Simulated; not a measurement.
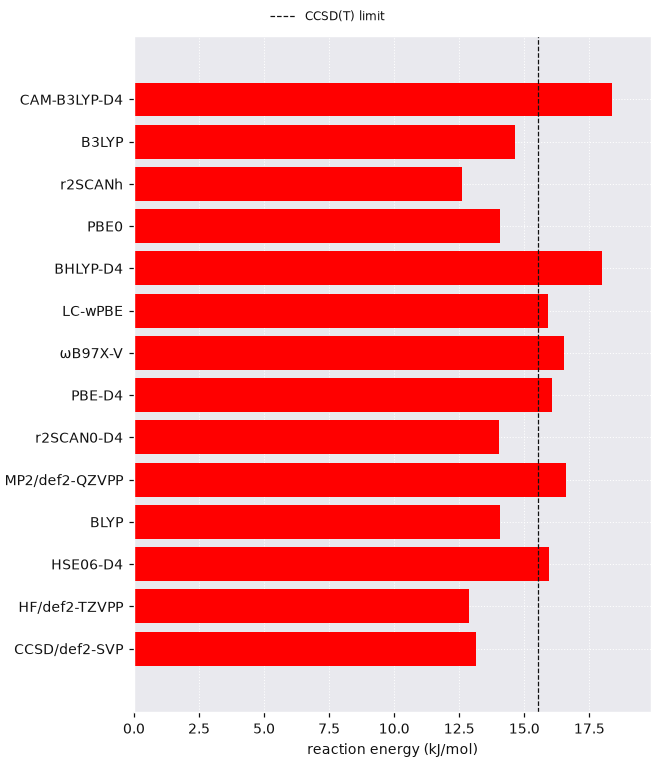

Electronic reaction energy of SnSi₂H₆O₂ ([SiH3][O][Sn][O][SiH3]) [singlet] + InNH₃Br ([NH2][InH][Br]) → SnSiNH₅O ([NH2][Sn][O][SiH3]) [singlet] + InSiH₄OBr ([SiH3][O][InH][Br]) (SMILES in brackets) at several levels (functionals in def2-TZVPP unless a basis is named), isolated molecules at PBE0-D4 triple-zeta geometries, minima by their frequencies, no zero-point or thermal terms. The line is frozen-core CCSD(T) at the basis limit (MP2 extrapolated from triple and quadruple zeta, plus CCSD(T) less MP2 in a smaller set). No dispersion term is added to B3LYP, r2SCANh, PBE0, LC-wPBE and BLYP. The distance of MP2/def2-QZVPP and CCSD/def2-SVP to the limit includes basis error. Core potentials past Kr.

### Which level comes closest to the line (CCSD(T) limit), and which misses most?

Closest LC-wPBE (15.9 kJ/mol), against 15.5 kJ/mol; farthest r2SCANh (12.6 kJ/mol).

### What range do the values span, the line included?

From 12.6 kJ/mol (r2SCANh) to 18.4 kJ/mol (CAM-B3LYP-D4).

Known limits of this run: no scalar relativity up to krypton; outer-core shells are correlated without core-valence functions, which makes the correlated values less sure; spin-orbit coupling is left out, and with In and Sn it can shift these values; one conformer of each flexible molecule.
